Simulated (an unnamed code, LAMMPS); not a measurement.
# Glassy 40SiO2-28Al2O3-16Li2O-16SrO (mol %) (85 atoms): a single point, part 2 of 2

Wanted: forces, charges and levels of glassy 40SiO2-28Al2O3-16Li2O-16SrO (mol %) (85 atoms).

unnamed code; Kohn-Sham DFT, PBEsol, PAW (set soft_2), plane waves.

The cell: 10 Si, 14 Al, 8 Li, 4 Sr and 49 O. The quench rate of 6 K/ps is orders of magnitude faster than experiment. The network of bonds at the start is that of the classical potential that made the cell. Only the Γ point is sampled, in a cell whose shortest periodic width is 10 Å.

So far. Step 3 (Plane-wave single point): The stored curve holds about 416 of the 440 electrons; the rest, give or take the few that broadening carries across the Fermi level, lie in deeper levels below its range.

**3. Plane-wave single point (continued)**

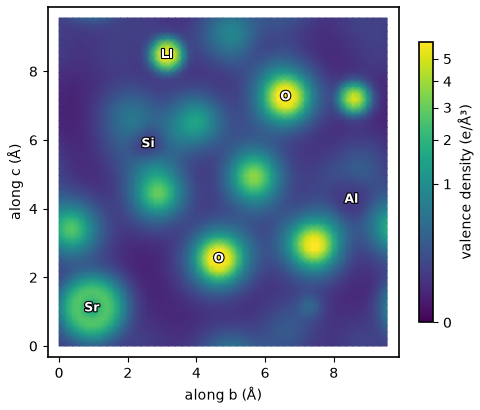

Valence density in the bc plane at fractional x = 0.424, with atoms of Si and Al and Li and Sr and O within 0.2 Å of it. It is the smooth field of the valence electrons, not physical close to the nuclei. The map starts off the cell's origin, so that atoms lie inside it. The colour scale is stretched toward low values.

Mean Löwdin charges: Al +1.24, Li +0.78, O -0.86, Si +1.66, Sr +1.84 e (they miss 1.2 % of the electrons, so they add up to more than the cell's charge).

**4. Distances and neighbours**

These statistics describe the geometry on which the runs were made.

Density 3.52 g/cm³, 10.26 Å³ an atom.

Pair distribution functions g(r), in bins of 0.2 Å:

```tsv
r (Å)	total	O-O	O-Al	O-Si	O-Li	O-Sr	Al-Al
1.50	0.62	0.00	0.00	4.58	0.00	0.00	0.00
1.70	1.90	0.00	5.56	6.25	0.00	0.00	0.00
1.90	1.06	0.00	3.57	0.20	3.23	0.00	0.00
2.10	0.55	0.00	0.93	0.00	3.45	0.00	0.00
2.30	0.18	0.05	0.19	0.00	0.86	0.00	0.00
2.50	0.97	1.85	0.00	0.22	0.43	3.95	0.00
2.70	1.54	3.29	0.20	0.10	0.23	2.50	2.35
2.90	1.52	2.35	0.42	0.92	0.83	1.09	2.58
3.10	0.93	0.88	0.36	0.65	0.83	0.19	1.84
3.30	1.03	0.83	1.20	1.03	0.50	0.32	1.30
3.50	0.94	0.59	1.39	0.93	1.15	0.71	0.86
3.70	0.87	0.55	1.33	1.18	0.71	0.78	0.26
3.90	1.05	0.64	1.35	1.58	0.75	0.82	1.40
4.10	0.86	0.48	1.21	1.60	1.21	0.95	0.41
4.30	1.07	0.54	1.90	1.31	1.73	0.95	1.14
4.50	0.99	1.02	0.81	1.19	1.24	1.14	1.39
4.70	0.98	1.23	0.72	0.57	1.12	1.44	0.32
```

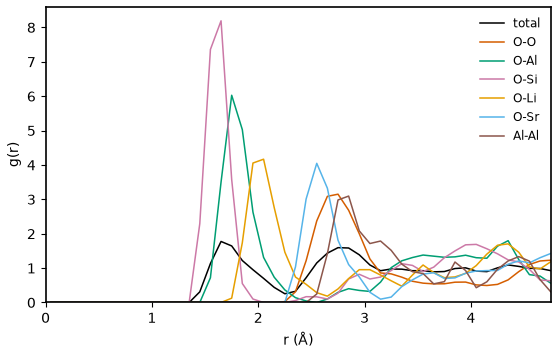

Pair distribution functions, lightly smoothed.

Bonds by pair of elements; cutoffs follow the first minimum of g(r), held within bounds set by covalent radii, and pairs that aren't listed don't count as bonded:

```tsv
pair A-B	cutoff (Å)	bonds	mean length (Å)	spread (Å)	shortest (Å)	B about A	A about B
O-Al	2.49	68	1.85	0.148	1.68	1.39	4.86
O-Si	2.16	41	1.63	0.065	1.54	0.837	4.1
O-Li	2.58	39	2.10	0.153	1.89	0.796	4.88
O-Sr	3.18	30	2.63	0.156	2.42	0.612	7.5
```

How many atoms have how many bonded neighbours:

```tsv
element	mean	2	3	4	5	6	7	8
Al	4.86	0	0	6	4	4	0	0
Li	4.88	0	0	3	3	2	0	0
O	3.63	4	17	22	5	1	0	0
Si	4.1	0	0	9	1	0	0	0
Sr	7.5	0	0	0	0	0	2	2
```

Bond angles, per cent of each kind in bins of 5°:

```tsv
angle (°)	O-Al-O	O-Sr-O	O-Li-O	O-Si-O	Al-O-Li
55–60	0.0	6.1	0.0	0.0	0.0
60–65	0.0	7.1	1.3	0.0	0.0
65–70	0.0	11.2	3.9	0.0	0.0
70–75	2.9	7.1	5.1	0.0	0.0
75–80	5.9	10.2	14.1	0.0	4.7
80–85	5.1	4.1	9.0	0.0	23.3
85–90	12.5	3.1	5.1	4.7	7.0
90–95	14.7	2.0	6.4	4.7	11.6
95–100	8.1	6.1	3.9	4.7	9.3
100–105	14.0	1.0	10.3	23.4	2.3
105–110	5.9	2.0	3.9	28.1	7.0
110–115	6.6	2.0	7.7	14.1	4.7
115–120	4.4	5.1	2.6	9.4	2.3
120–125	2.9	2.0	3.9	3.1	4.7
125–130	2.2	6.1	1.3	3.1	2.3
130–135	2.9	4.1	5.1	1.6	4.7
135–140	0.0	8.2	7.7	0.0	2.3
140–145	0.0	4.1	0.0	0.0	2.3
145–150	0.0	3.1	3.9	0.0	4.7
150–155	1.5	3.1	2.6	0.0	2.3
155–160	0.7	0.0	1.3	1.6	2.3
160–165	3.7	1.0	0.0	0.0	2.3
165–170	3.7	1.0	0.0	1.6	0.0
170–175	2.2	0.0	1.3	0.0	0.0
```

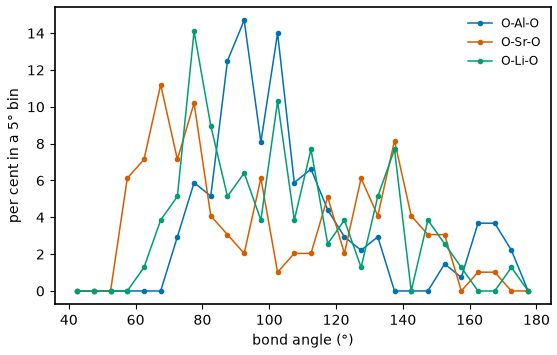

Distributions of the most common bond angles.

Bond angles (no mean is given where the spread exceeds 20°):

```tsv
angle	count	mean (°)	spread (°)
O-Al-O	136	-	-
O-Sr-O	98	-	-
O-Li-O	78	-	-
O-Si-O	64	109	13.3
Al-O-Li	43	-	-
```

Oxygen atoms by the number of network formers (Si, P, Ge, B, Al, As, Ga) bound to them:

```tsv
network formers bound to O	O atoms	per cent
0	0	0
1	7	14.3
2	26	53.1
3	14	28.6
4	2	4.1
```

Network units: each former by its oxygen neighbours and how many of them bridge to another former:

```tsv
former	O neighbours	bridging O	atoms
Si	4	2	2
Si	4	4	7
Si	5	5	1
Al	4	3	2
Al	4	4	4
Al	5	5	4
Al	6	5	1
Al	6	6	3
```

Bond length by coordination (bonds to H left out):

```tsv
element	coordination	atoms	mean bond length (Å)
Al	4	6	1.74
Al	5	4	1.85
Al	6	4	1.95
Li	4	3	2.02
Li	5	3	2.12
Li	6	2	2.16
O	2	4	1.65
O	3	17	1.86
O	4	22	2.04
O	5	5	2.11
O	6	1	2.14
Si	4	9	1.61
Si	5	1	1.75
Sr	7	2	2.60
Sr	8	2	2.65
```

Rings of the network by King's shortest-path rule, up to 12 atoms, one path for each pair of neighbours; H, halogens, alkali and alkaline-earth atoms are left out, and the last column divides by all other atoms, bonded or not:

```tsv
ring size (atoms)	rings	per network atom
4	13	0.178
6	21	0.288
8	27	0.37
10	23	0.315
12	23	0.315
```

For some of the pairs, g(r) has its first main peak near 2.7 Å (O-O), 1.8 Å (O-Al), 1.6 Å (O-Si), 2.0 Å (O-Li), 2.6 Å (O-Sr) and 2.8 Å (Al-Al). Counting bonds as in the table, 43 % of Al atoms have 4, 38 % of Li atoms have 4 and as many 5, 45 % of O atoms have 4 and 90 % of Si atoms have 4 bonded neighbours. 53 % of the oxygens bridge two formers (Si and Al) and 14 % are non-bridging; 29 % join three; 4 % join four. Rings of 8 atoms are the most common (25 % of those counted); sizes run from 4 to 12, where the search stops.

Local excerpt of 10 atoms (numbers count through the whole input) about O81, which has 5 bonded neighbours where the commonest count for O is 4; x, y, z are measured from there.

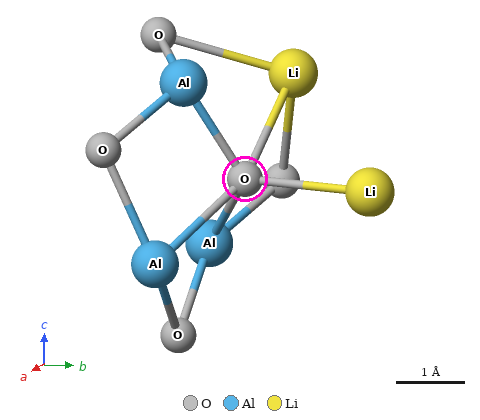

The atoms of the table, within 2.7 Å (arrows a, b, c point along x, y, z); some may hide others; the central atom is ringed.

```tsv
atom	x	y	z	distance (Å)	bonds	Löwdin charge (e)	Fx	Fy	Fz (eV/Å)
O81	0.00	0.00	0.00	0.00	5	-0.90	0.12	0.22	-0.60
Al14	0.46	-0.81	1.48	1.75	4	1.17	0.48	0.12	-0.13
Al11	-1.06	-0.91	-1.22	1.86	6	1.19	0.07	0.32	-0.37
Li26	0.16	2.00	-0.05	2.00	4	0.80	0.15	-0.13	0.28
Al15	1.65	-0.86	-1.03	2.13	5	1.32	-0.77	-0.09	0.20
Li29	-1.76	0.17	1.28	2.18	6	0.79	-0.65	0.33	-0.16
O51	1.78	-1.62	0.66	2.49	3	-0.80	-0.10	-0.21	-0.36
O63	0.35	-0.92	-2.35	2.55	4	-0.81	0.01	-0.03	-0.77
O73	-2.60	-0.28	-0.52	2.67	4	-0.86	-0.46	-0.59	0.92
O41	-0.95	-1.66	1.90	2.70	5	-1.08	-1.51	-1.11	0.38
```

The column of bonds counts only the pairs O-Al within 2.49 Å, O-Si within 2.16 Å, O-Li within 2.58 Å, O-Sr within 3.18 Å; other neighbours, such as metal atoms beside each other in a compound, aren't counted, and periodic images can show an atom twice.

**5. Results**

- free energy per atom: -667.5172 eV/atom
- pressure: 7.81 GPa
- r.m.s. force component: 0.759 eV/Å
- gap (highest filled to lowest empty level): 4.036 eV
- wall time of the 1 DFT run: 15 s

In words: Filled and empty levels are parted by 4.04 eV (at Γ alone); a semilocal functional tends to put such gaps too low. In a disordered cell it changes from sample to sample, and tail or defect levels can set it. Counting bonds as in the table, 43 % of Al atoms have 4, 38 % of Li atoms have 4 and as many 5, 45 % of O atoms have 4 and 90 % of Si atoms have 4 bonded neighbours. 53 % of the oxygens bridge two formers (Si and Al) and 14 % are non-bridging; 29 % join three; 4 % join four.

Caveats: The geometry was minimised with a classical potential after classical dynamics and isn't relaxed at this level: its force components are 0.76 eV/Å r.m.s. The stress is far from hydrostatic: its diagonal is 6.8, 6.1, 10.6 GPa, compression counted positive. The pressure of 7.8 GPa belongs to a cell and atoms that aren't relaxed at this level.

Wall times in the study that this comes from, which may hold more runs than are used here (Sr4Li8Al14Si10O49, 85 atoms), on shared hosts:

| program | run | level | k-mesh | cutoff | hardware | wall time |
| --- | --- | --- | --- | --- | --- | --- |
| unnamed code | SCF and DOS | PBEsol | 1×1×1 | 420 eV | 8 threads of Arm Neoverse N1 | 15 s |

[Logs are printed without paths, hosts, clocks, repeated set-up lines and the standing remarks that a program may print on its own settings, such as how far it seeks lower states.]

[Hosts, paths, dates, database ids (printed as entryN), source tags and the programs' standing remarks are cut or masked in the printed files.]
